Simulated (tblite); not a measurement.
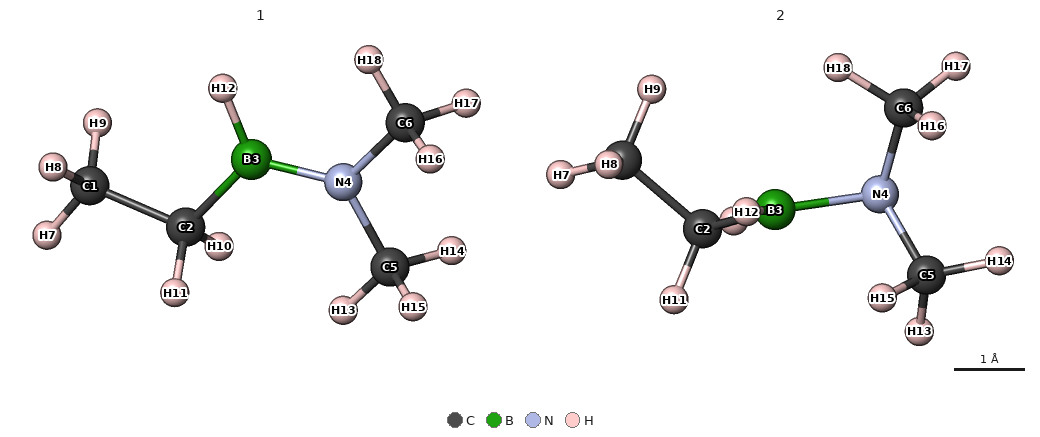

Two geometries of C4H12BN, drawn at one scale. One is the start of a relaxation, the other its converged end. Style: ball-and-stick. Shown at a tilt.

Computed with GFN2-xTB geometry optimisation, gas phase in tblite 0.8.0. 

Which geometry has the lower energy?

Answer. Structure 1 is the relaxed one. After 108 geometry steps the energy has fallen by 1.885 eV. H12 moves most after the best rigid fit: 1.90 Å. Largest moves by element: H 1.90 Å, C 0.77 Å, B 0.72 Å, N 0.66 Å. Some distances before and after: B3–N4 1.544 → 1.383 Å, C5–H13 1.121 → 1.085 Å, C1–H8 1.123 → 1.088 Å, C6–H16 1.126 → 1.095 Å. Among the angles between lasting bonds that change: B3–N4–C5 104.8° → 125.3°, B3–N4–C6 105.0° → 123.6°, C1–C2–B3 104.8° → 114.1°. Among other motions, groups turn about C2–B3 by about 50°.

The GFN2-xTB geometry optimisation behind this (18 atoms in its input) needed 0.48 s on one thread of Arm Neoverse V2, with a peak memory of 0.18 GiB. The host was shared with other jobs.
